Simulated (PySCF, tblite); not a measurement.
# C₄H₇BF₂S: geometry, infrared bands and NMR shifts

What infrared bands and NMR shifts should C₄H₇BF₂S (`CCS/C=C\B(F)F`) show?

The runs use tblite 0.8.0 and PySCF 2.14.0, with density-fitted response routines of our own; the level of theory stands in each step. All values are computed, except where a source is named. Atoms are numbered from 0 throughout.

**1. The starting structure**

15 atoms, charge 0, multiplicity 1; geometry from: force field or distance geometry start.

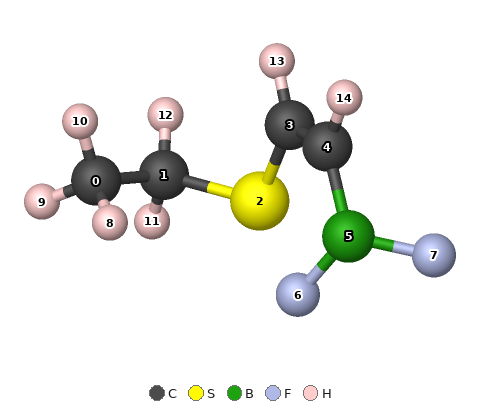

As it starts; carbon dark grey, sulfur yellow, boron green, fluorine light blue, hydrogen pink, atoms numbered.

**2. Geometry optimisation with GFN2-xTB**

What the job is given:

```
{"job": {"kind": "relax", "xc": "GFN2-xTB", "basis": "xTB"}, "charge": 0, "multiplicity": 1}
C     -2.126900    -0.515500     0.480900
C     -1.576500    -0.571400    -0.948000
S      0.240300    -0.555000    -0.940300
C      0.850500     1.056900    -0.383600
C      1.946300     1.123700     0.378300
B      2.757200    -0.156600     0.795400
F      1.990500    -1.379000     0.806700
F      4.080900    -0.270400     0.194200
H     -1.421200    -0.914100     1.229000
H     -3.059400    -1.128400     0.481600
H     -2.434400     0.506200     0.775800
H     -1.870700    -1.556500    -1.374700
H     -1.977300     0.253500    -1.539700
H      0.322700     1.982000    -0.660100
H      2.273300     2.132600     0.682700
```

On the command line:

```
> OMP_NUM_THREADS=1 python probes_run.py task.json out
```

One launch serves the whole session: the jobs run in the order shown.

Log:

```text
step      E/eV     max force
  0    -709.85682    3.961
  1    -710.41598    2.564
  2    -710.68943    3.987
  3    -710.89189    0.880
  4    -710.95105    0.574
  5    -710.99917    0.862
  6    -711.02408    0.769
  7    -711.06376    0.472
  8    -711.08753    0.424
  9    -711.11073    0.464
 10    -711.12739    0.407
 11    -711.14041    0.373
 12    -711.15035    0.272
 13    -711.16221    0.326
 14    -711.17671    0.357
 15    -711.19014    0.352
 16    -711.19904    0.307
 17    -711.20594    0.232
 18    -711.21316    0.273
 19    -711.22028    0.293
 20    -711.22713    0.208
 21    -711.23282    0.207
 22    -711.23732    0.225
 23    -711.24198    0.291
 24    -711.24747    0.277
 25    -711.25295    0.201
 26    -711.25730    0.185
 27    -711.26052    0.170
 28    -711.26413    0.194
 29    -711.26975    0.247
 30    -711.27762    0.305
 31    -711.28719    0.307
 32    -711.29860    0.240
 33    -711.31199    0.277
 34    -711.32677    0.261
 35    -711.33609    0.349
 36    -711.33369    0.774
 37    -711.35048    0.219
 38    -711.35528    0.155
 39    -711.36187    0.213
 40    -711.36505    0.218
 41    -711.36882    0.265
 42    -711.37189    0.159
 43    -711.37488    0.114
 44    -711.37887    0.142
 45    -711.38251    0.154
 46    -711.38851    0.175
 47    -711.39454    0.200
 48    -711.40007    0.229
 49    -711.40344    0.328
 50    -711.40878    0.155
 51    -711.41241    0.104
 52    -711.41588    0.105
 53    -711.41768    0.133
 54    -711.41936    0.121
 55    -711.42114    0.081
 56    -711.42249    0.077
 57    -711.42346    0.076
 58    -711.42434    0.084
 59    -711.42530    0.075
 60    -711.42619    0.073
 61    -711.42686    0.061
 62    -711.42743    0.063
 63    -711.42809    0.083
 64    -711.42895    0.078
 65    -711.42992    0.090
 66    -711.43078    0.079
 67    -711.43145    0.062
 68    -711.43199    0.059
 69    -711.43251    0.064
 70    -711.43307    0.081
 71    -711.43370    0.072
 72    -711.43428    0.061
 73    -711.43463    0.048
 74    -711.43484    0.030
 75    -711.43503    0.031
 76    -711.43530    0.046
 77    -711.43569    0.063
 78    -711.43622    0.066
 79    -711.43684    0.067
 80    -711.43754    0.063
 81    -711.43830    0.076
 82    -711.43908    0.089
 83    -711.43994    0.097
 84    -711.44106    0.125
 85    -711.44269    0.139
 86    -711.44483    0.128
 87    -711.44686    0.108
 88    -711.44827    0.074
 89    -711.44914    0.062
 90    -711.44964    0.092
 91    -711.45019    0.069
 92    -711.45071    0.058
 93    -711.45118    0.058
 94    -711.45149    0.058
 95    -711.45179    0.033
 96    -711.45193    0.020
 97    -711.45196    0.016
 98    -711.45199    0.011
 99    -711.45202    0.011
100    -711.45206    0.011
101    -711.45208    0.013
102    -711.45210    0.013
103    -711.45212    0.012
104    -711.45215    0.011
105    -711.45217    0.011
106    -711.45219    0.013
107    -711.45222    0.013
108    -711.45228    0.017
109    -711.45237    0.025
110    -711.45248    0.025
111    -711.45257    0.021
112    -711.45263    0.018
113    -711.45267    0.016
114    -711.45271    0.014
115    -711.45274    0.015
116    -711.45277    0.012
117    -711.45278    0.010
118    -711.45280    0.007
```

Along the way: (not every step is listed)

| step | energy from step 0 (eV) | largest force (eV/Å) |
| --- | --- | --- |
| 0 | 0.0000 | 3.9609 |
| 1 | -0.5592 | 2.5635 |
| 2 | -0.8326 | 3.9867 |
| 3 | -1.0351 | 0.8804 |
| 4 | -1.0942 | 0.5739 |
| 5 | -1.1424 | 0.8617 |
| 6 | -1.1673 | 0.7686 |
| 7 | -1.2069 | 0.4722 |
| 8 | -1.2307 | 0.4244 |
| 18 | -1.3563 | 0.2730 |
| 28 | -1.4073 | 0.1937 |
| 38 | -1.4985 | 0.1546 |
| 48 | -1.5433 | 0.2292 |
| 58 | -1.5675 | 0.0842 |
| 68 | -1.5752 | 0.0586 |
| 78 | -1.5794 | 0.0659 |
| 88 | -1.5915 | 0.0744 |
| 98 | -1.5952 | 0.0114 |
| 108 | -1.5955 | 0.0169 |
| 113 | -1.5959 | 0.0156 |
| 114 | -1.5959 | 0.0142 |
| 115 | -1.5959 | 0.0147 |
| 116 | -1.5960 | 0.0124 |
| 117 | -1.5960 | 0.0099 |
| 118 | -1.5960 | 0.0075 |

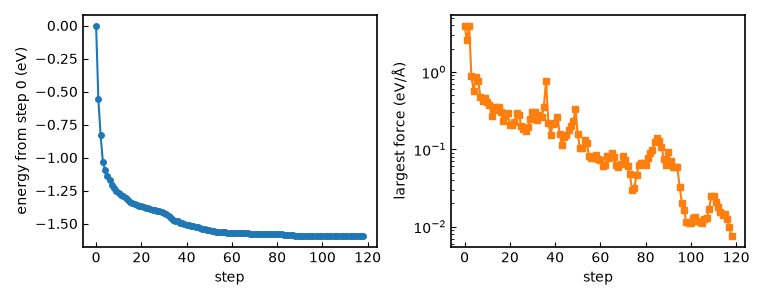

Energy and force, step by step.

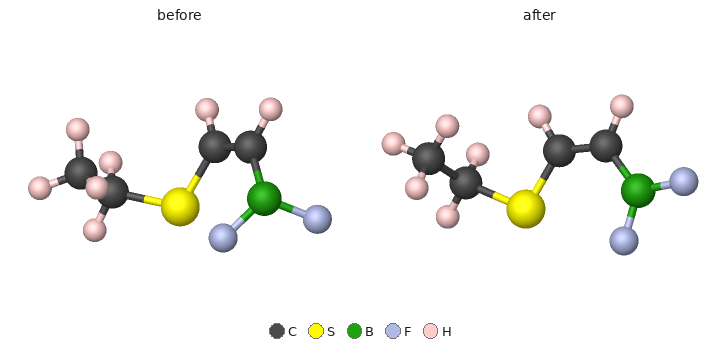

The geometry before (left) and after (right).

Distances of close pairs at the start and the end, largest changes first:

| bond | before (Å) | after (Å) | change (Å) |
| --- | --- | --- | --- |
| B5–F7 | 1.458 | 1.326 | -0.132 |
| B5–F6 | 1.443 | 1.324 | -0.119 |
| S2–C3 | 1.811 | 1.729 | -0.082 |
| C4–B5 | 1.572 | 1.533 | -0.038 |
| C0–H9 | 1.116 | 1.088 | -0.028 |
| C1–H11 | 1.113 | 1.089 | -0.024 |
| C4–H14 | 1.103 | 1.082 | -0.021 |
| C3–H13 | 1.100 | 1.081 | -0.019 |

The final coordinates are the input of the step that follows.

**3. Vibrational analysis with GFN2-xTB**

What the job is given:

```
{"job": {"kind": "ir", "xc": "GFN2-xTB", "basis": "xTB"}, "charge": 0, "multiplicity": 1}
C     -2.390063    -0.399719     0.411357
C     -1.619370    -0.577364    -0.883176
S      0.155538    -0.938060    -0.583898
C      0.711375     0.643611    -0.160502
C      1.955244     0.962583     0.242638
B      3.128820    -0.004365     0.439950
F      3.064635    -1.311653     0.242632
F      4.321921     0.415125     0.838222
H     -2.331606    -1.303952     1.011734
H     -3.436119    -0.192598     0.195018
H     -1.988291     0.426006     0.994965
H     -1.989236    -1.435827    -1.441888
H     -1.676201     0.308414    -1.515170
H     -0.048445     1.406350    -0.262203
H      2.137384     2.009438     0.448407
```

Log:

```text
mode    cm-1     km/mol
  1      40.3      0.17
  2      53.1      0.11
  3      79.5      1.09
  4      94.0      1.33
  5     173.3      0.92
  6     243.7      1.12
  7     254.6      0.97
  8     280.4      0.75
  9     332.0      1.75
 10     420.4     16.34
 11     535.3     66.66
 12     595.5      0.68
 13     676.3      5.95
 14     729.7     23.12
 15     737.1     70.54
 16     787.2      5.91
 17     834.4     41.07
 18     910.0      0.90
 19    1011.8     14.05
 20    1028.8      7.13
 21    1078.4      3.84
 22    1181.1     69.22
 23    1219.5    221.82
 24    1228.0    274.70
 25    1249.2      3.81
 26    1264.3    186.19
 27    1338.0    181.40
 28    1408.1      6.94
 29    1446.8      0.65
 30    1485.7      8.16
 31    1493.5      3.26
 32    1568.2    418.73
 33    2986.4     11.21
 34    3010.2      3.33
 35    3030.8     31.91
 36    3036.8     17.00
 37    3041.6      6.18
 38    3051.6     12.70
 39    3064.2     21.77
```

Which atoms move in the most intense modes:

| cm⁻¹ | km/mol | atoms |
| --- | --- | --- |
| 535 | 66.7 | B5 57 %, C4 13 %, H14 12 %, C3 11 % |
| 737 | 70.5 | H14 35 %, H13 34 %, C3 11 % |
| 1181 | 69.2 | H14 42 %, H13 34 %, B5 12 % |
| 1220 | 221.8 | H12 23 %, B5 18 %, H11 11 % |
| 1228 | 274.7 | B5 30 %, H13 23 %, H11 11 % |
| 1264 | 186.2 | B5 61 %, H14 18 %, F6 14 % |
| 1338 | 181.4 | H13 25 %, B5 23 %, H14 17 %, C3 16 % |
| 1568 | 418.7 | C4 53 %, C3 43 % |

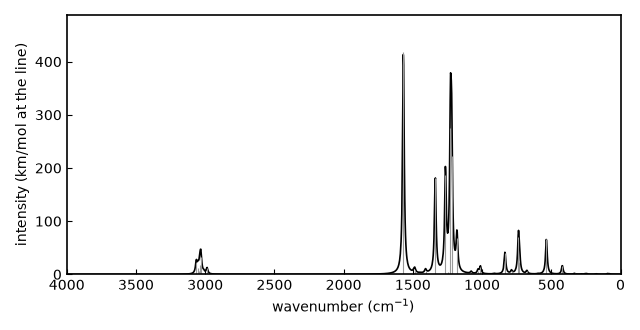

The infrared spectrum from these modes, unscaled. Lines are broadened to a width of 14 cm⁻¹ (Lorentzian).

**4. NMR shieldings: PBE0/pcSseg-1**

Settings changed since step 3:

```diff
@@ -1,2 +1,2 @@
-{"job": {"kind": "ir", "xc": "GFN2-xTB", "basis": "xTB"}, "charge": 0, "multiplicity": 1}
+{"job": {"kind": "nmr", "xc": "PBE0", "basis": "pcSseg-1"}, "charge": 0, "multiplicity": 1}
 C     -2.390063    -0.399719     0.411357
```

Method: GIAO PBE0/pcSseg-1 NMR shielding, non-relativistic, gas phase.

Log:

```text
coarse grid: 13568 points
cycle   1  E = -778.7334358502  dE =  8.831e-01  |g| = 6.678e-01  |ddm| = 3.479e+00
cycle   2  E = -778.6852355727  dE =  4.820e-02  |g| = 8.943e-01  |ddm| = 9.538e-01
cycle   3  E = -778.8140488033  dE = -1.288e-01  |g| = 7.072e-02  |ddm| = 5.445e-01
cycle   4  E = -778.8150419682  dE = -9.932e-04  |g| = 3.522e-02  |ddm| = 9.610e-02
cycle   5  E = -778.8153291513  dE = -2.872e-04  |g| = 1.320e-02  |ddm| = 3.723e-02
cycle   6  E = -778.8153690779  dE = -3.993e-05  |g| = 2.220e-03  |ddm| = 1.166e-02
cycle   7  E = -778.8153700011  dE = -9.233e-07  |g| = 8.551e-04  |ddm| = 2.870e-03
final grid: 128600 points
cycle   8  E = -778.8739394454  dE = -5.971e-05  |g| = 9.720e-03  |ddm| = 3.368e-02
cycle   9  E = -778.8739223146  dE =  1.713e-05  |g| = 1.252e-02  |ddm| = 1.985e-02
cycle  10  E = -778.8739626606  dE = -4.035e-05  |g| = 9.321e-04  |ddm| = 1.289e-02
cycle  11  E = -778.8739628778  dE = -2.172e-07  |g| = 3.065e-04  |ddm| = 1.438e-03
cycle  12  E = -778.8739628951  dE = -1.724e-08  |g| = 1.132e-04  |ddm| = 3.231e-04
cycle  13  E = -778.8739628979  dE = -2.896e-09  |g| = 3.385e-05  |ddm| = 1.318e-04
cycle  14  E = -778.8739628982  dE = -2.581e-10  |g| = 9.199e-06  |ddm| = 3.071e-05
converged SCF energy = -778.8739628982

GIAO shielding tensors (ppm)
atom      isotropic    diamagn.    paramagn.     s11        s22        s33       span
  0 C      167.482     247.886     -80.404    149.567    165.964    186.916     37.349
  1 C      149.071     252.633    -103.562    135.742    138.802    172.668     36.926
  2 S      371.032    1058.514    -687.482    197.967    439.724    475.403    277.436
  3 C       12.015     262.799    -250.784   -106.267     11.704    130.607    236.874
  4 C       73.924     254.970    -181.046    -27.032     77.933    170.870    197.902
  5 B       77.065     193.548    -116.483     63.538     80.341     87.315     23.777
  6 F      255.937     471.346    -215.408    108.357    285.691    373.764    265.407
  7 F      252.631     464.184    -211.553    103.638    299.266    354.989    251.351
  8 H       30.362      29.670       0.692     26.504     28.465     36.116      9.612
  9 H       30.357      27.869       2.488     25.560     27.145     38.366     12.807
 10 H       30.519      31.033      -0.514     26.042     30.378     35.137      9.095
 11 H       29.061      30.719      -1.658     23.656     27.824     35.701     12.045
 12 H       29.115      31.923      -2.808     23.936     28.488     34.920     10.984
 13 H       24.314      34.336     -10.023     20.716     22.354     29.870      9.154
 14 H       26.134      30.384      -4.249     24.085     24.341     29.977      5.892
```

Wall time 58 s (1 thread of Arm Neoverse N1, shared host); peak memory 0.8 GiB.

Shifts follow as δ = σ(reference) − σ, with reference shieldings (ppm) from runs at the same level and on the same kind of geometry: 1H TMS 31.72, 13C TMS 186.9, 19F CFCl3 170.9, 11B BF3·OEt2 100.1, 33S CS2 504. The references are single molecules in the gas phase, so shifts against H2O, NH3, PH3, H3PO4 or CFCl3 are not on the usual liquid scales and can be off by tens of ppm. Atoms listed in one row are averaged.

| atoms | environment | σ (ppm) | δ (ppm) | δ scaled to CDCl3 |
| --- | --- | --- | --- | --- |
| C3 | alkene CH | 12.0 | 174.9 | 164.4 |
| C4 | alkene CH | 73.9 | 113.0 | 108.4 |
| C1 | sp3 CH2 bonded to S | 149.1 | 37.9 | 30.6 |
| C0 | methyl carbon | 167.5 | 19.4 | 17.1 |
| H13 | hydrogen on an alkene CH | 24.31 | 7.40 | 7.09 |
| H14 | hydrogen on an alkene CH | 26.13 | 5.58 | 5.37 |
| H11, H12 | hydrogen on an sp3 CH2 bonded to S | 29.09 | 2.63 | 2.58 |
| H8, H9, H10 | hydrogen on a methyl carbon | 30.41 | 1.30 | 1.34 |
| S2 | sulfide sulfur | 371 | 133 | – |
| B5 | boron bonded to C, 2 F | 77.1 | 23.0 | – |
| F6, F7 | fluorine bonded to B | 254.3 | -83.3 | – |

The scaled column applies a straight-line fit of computed shieldings to shifts measured in CDCl3, with any fitted terms for Cl, Br or S neighbours, and one for carbons that bear F (root-mean-square error 0.16 ppm for H, 1.9 ppm for C).

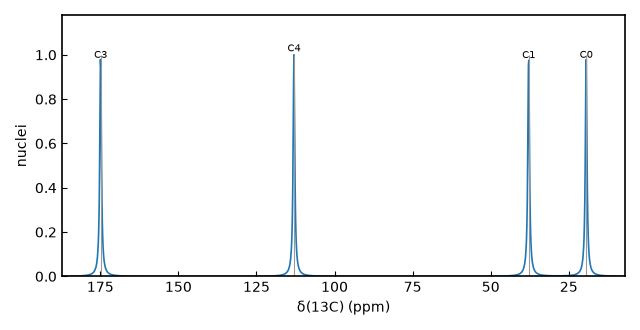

13C lines at the computed shifts, without couplings. Lines are broadened to a width of 0.62 ppm (Lorentzian).

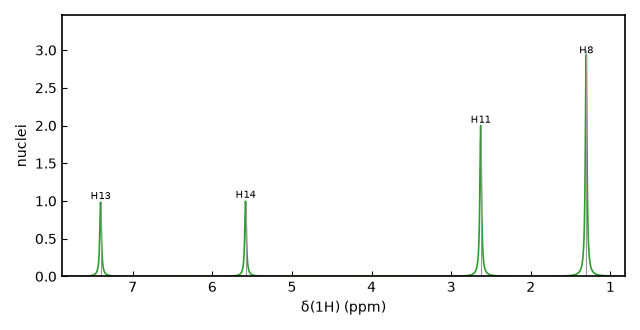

1H lines at the computed shifts, without couplings. Lines are broadened to a width of 0.02 ppm (Lorentzian).

The run also stored atomic charges by several schemes (e):

| atoms | Mulliken | IAO | Hirshfeld | ESP fit |
| --- | --- | --- | --- | --- |
| C0 | -0.26 | -0.42 | -0.12 | -0.20 |
| C1 | -0.39 | -0.33 | -0.06 | 0.05 |
| S2 | 0.11 | 0.21 | 0.07 | -0.13 |
| C3 | -0.23 | -0.20 | -0.03 | -0.11 |
| C4 | -0.37 | -0.39 | -0.17 | -0.53 |
| B5 | 0.76 | 0.70 | 0.28 | 0.85 |
| F6, F7 | -0.30 | -0.32 | -0.15 | -0.32 |

Mulliken charges:

C0 -0.26; C1 -0.39; S2 0.11; C3 -0.23; C4 -0.37; B5 0.76; F6 -0.30; F7 -0.30; H8 0.13; H9 0.13; H10 0.12; H11 0.16; H12 0.16; H13 0.14; H14 0.12

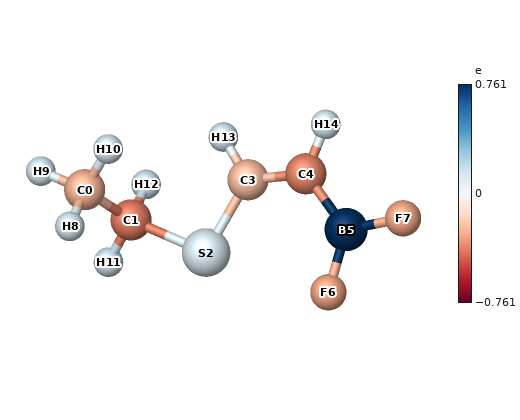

Mulliken charges, as colours on the atoms.

Mayer bond orders: C0–C1 1.02, C1–S2 0.99, S2–C3 1.11, C3–C4 1.78, C4–B5 1.02, B5–F6 1.09, B5–F7 1.10.

The fields below are evaluated on a grid from the run's orbitals.

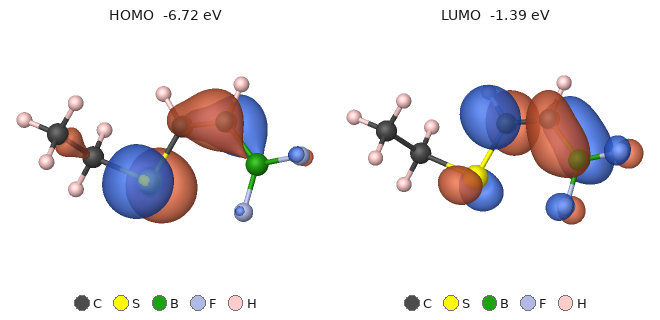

Frontier orbitals at PBE0/pcSseg-1; each surface holds 70 % of the orbital's density, blue and red mark the sign.

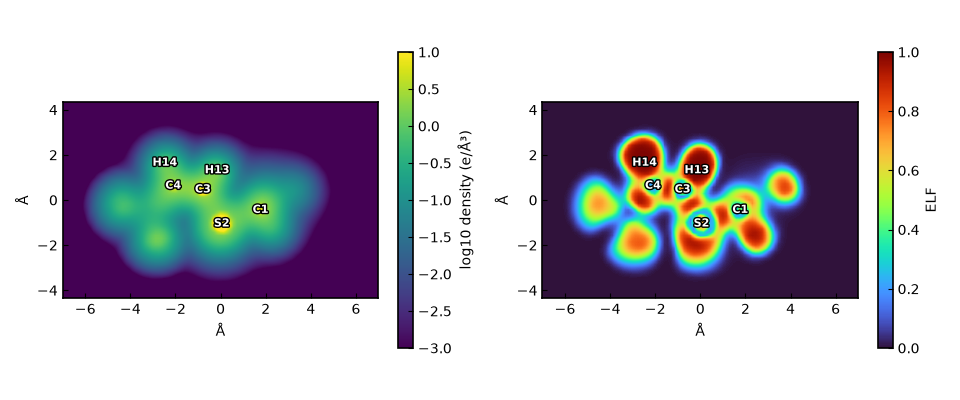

Density (left) and ELF (right) in a plane through or near 6 of the atoms.

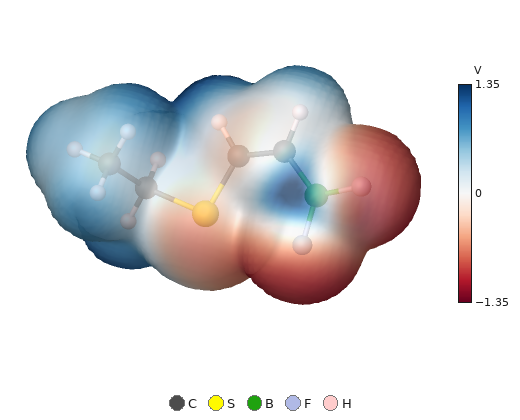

Electrostatic potential on the surface of density 0.002 e/bohr³; red is low, blue high. It runs from -1.04 V near F7 to 1.35 V near H13.

**5. Results**

```
                                                                 quantity                         value
                                strongest single infrared mode (GFN2-xTB)         1568 cm⁻¹, 419 km/mol
                                             zero-point energy (GFN2-xTB)                 67.2 kcal/mol
                                   13C shifts against TMS (PBE0/pcSseg-1)  174.9, 113.0, 37.9, 19.4 ppm
   1H shifts against TMS (PBE0/pcSseg-1, means over atoms taken as alike)    7.40, 5.58, 2.63, 1.30 ppm
                                   33S shifts against CS2 (PBE0/pcSseg-1)                       133 ppm
                              11B shifts against BF3·OEt2 (PBE0/pcSseg-1)                      23.0 ppm
19F shifts against CFCl3 (PBE0/pcSseg-1, means over atoms taken as alike)                     -83.3 ppm
                                    surface potential, least and greatest            -1.04 V and 1.35 V
```

In words: The optimisation took 118 steps and gained 1.596 eV; among the close pairs (by a distance rule), B5–F7 changed most, from 1.458 to 1.326 Å. All 39 modes are real, so the xTB geometry is a minimum. The strongest single mode, at 1568 cm⁻¹, moves mainly C4 and C3. GFN2-xTB is a fitted tight-binding method: band positions and strengths are rough. Its intensities can rank the bands wrongly. At PBE0/pcSseg-1: Shielding is most anisotropic at S2 (span 277 ppm, paramagnetic term -687 ppm). By nearest atom (PBE0/pcSseg-1), the HOMO sits on S2 52 %; C4 25 % and the LUMO on C3 30 %; B5 22 %.
